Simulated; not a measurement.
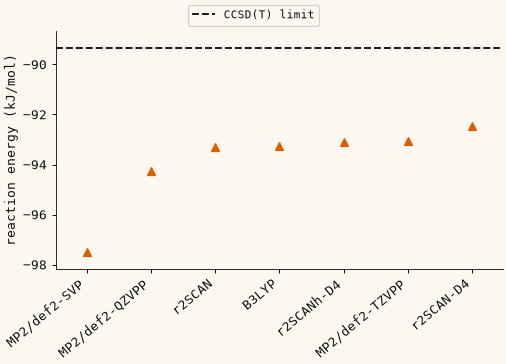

Electronic reaction energy of CH₇BN₂O (NB(N)CO) + HCl (Cl) → BN₂H₄Cl (NB(N)Cl) + CH₄O (CO) (SMILES in brackets) at several levels (functionals in def2-TZVPP unless a basis is named), isolated molecules at PBE0-D4 triple-zeta geometries, minima by their frequencies, no zero-point or thermal terms. The line is frozen-core CCSD(T) at the basis limit (MP2 extrapolated from triple and quadruple zeta, plus CCSD(T) less MP2 in a smaller set). No dispersion term is added to r2SCAN and B3LYP. The distance of MP2/def2-SVP, MP2/def2-QZVPP and MP2/def2-TZVPP to the limit includes basis error.

What do zero-point energy and temperature add?

Zero-point change 8.1 kJ/mol; at 298.15 K and 1 bar the CCSD(T) limit plus thermal terms gives an enthalpy of reaction of −82.7 and a free energy of −88.1 kJ/mol (harmonic PBE0-D4 modes, ideal gas).

What range do the values span, the line included?

From −97.5 kJ/mol (MP2/def2-SVP) to −89.3 kJ/mol (CCSD(T) limit).

Note: one conformer of each flexible molecule.
